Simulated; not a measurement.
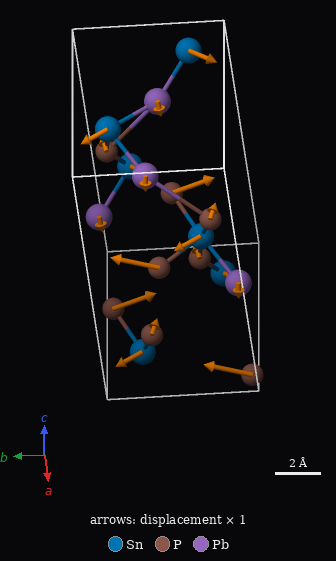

A relaxation of crystalline SnP2Pb (built on the VO2F-9 type type). The starting structure is drawn; orange arrows show the displacements (the part carried along by the change of the cell is left out), at their true length.

The picture is a ball-and-stick view of the conventional cell (2 times the calculation's cell), seen from a free direction. Lengths and directions refer to the drawn axes.

These are results of DFT, PBEsol, plane waves, PAW, not measurements.

Input file:
```yaml
crystal:
  lattice:
    - [6.07755819, -3.41206059, 0.0]
    - [6.07755819, 3.41206059, 0.0]
    - [-3.86120082, 0.0, 5.95628192]
  atoms:
    - { symbol: Sn, position: [0.76660065, 0.23453597, 0.81047121] }
    - { symbol: Sn, position: [0.23453597, 0.76660065, 0.31047121] }
    - { symbol: P, position: [0.4521755, 0.13719291, 0.60848722] }
    - { symbol: P, position: [0.03581102, 0.95236364, 0.6028749] }
    - { symbol: P, position: [0.13719291, 0.4521755, 0.10848722] }
    - { symbol: P, position: [0.95236364, 0.03581102, 0.1028749] }
    - { symbol: Pb, position: [0.62977118, 0.54911814, 0.61451868] }
    - { symbol: Pb, position: [0.54911814, 0.62977118, 0.11451868] }
kpoints:
  mp_grid: { grid: [4, 4, 4] }
hamiltonian:
  xc: pbesol
scf:
  occupations: { method: fermi_dirac, width: 0.03 }
relax:
  f_tol: 0.01
  cell: {}
  max_steps: 120
```

Run as
```bash
dft run input.yaml --threads 4 --pin off --max-ram 4608MiB --backend cpu --events-out ev --progress --plain --runs-dir out
```

Q: Atoms of which element are displaced furthest, and by how much?

A: Phosphorus: up to 2.27 Å, against 1.40 Å for tin.

Q: What happened in the run?

A: Over 34 accepted moves (38 points after the start) the energy falls by 1251 meV per atom. The largest force component goes from 2.9 to 0.0029 eV/Å. Pressure: 8.06 GPa at the start and 0.01 GPa at the end. The line search rejected the trial steps at points 22, 32 of the run. The SCF was repeated twice at an unchanged geometry on a basis and grid sized afresh for the cell, which shifted the energy by less than 0.05 meV per atom at most. The largest moves relative to the cell, 2.27 Å, are those of P4 and P6. P4 goes along [−1 −3 0]. Largest moves by element: P 2.27 Å, Sn 1.40 Å, Pb 0.81 Å. Cell: a 12.155 → 9.944 Å (−18.2 %), b 6.824 → 6.207 Å (−9.0 %), c 7.098 → 6.271 Å (−11.7 %), β 123.0° → 103.9°. Volume −24.0 %. Some distances before and after: P3–P4 4.862 → 2.241 Å, Sn1–P3 5.249 → 2.716 Å, P4–Pb7 4.964 → 3.102 Å, P3–P6 3.626 → 2.206 Å. New bonds form, among them: P3–P6 (3.63 → 2.21 Å), P4–P5 (3.63 → 2.21 Å). Bonds break, among them: Sn1–Pb8 (2.77 → 3.93 Å), Sn2–Pb7 (2.77 → 3.93 Å). Among the angles between lasting bonds that change: P6–Sn2–Pb8 91.2° → 142.5°. The space group stays Cc (No. 9).

The PBEsol relaxation behind this (8 atoms in its input) took 3 min of wall time on 4 threads of Arm Neoverse V2, with a peak memory of 0.7 GiB. The host was shared, so the time is rough. The program was a development build.
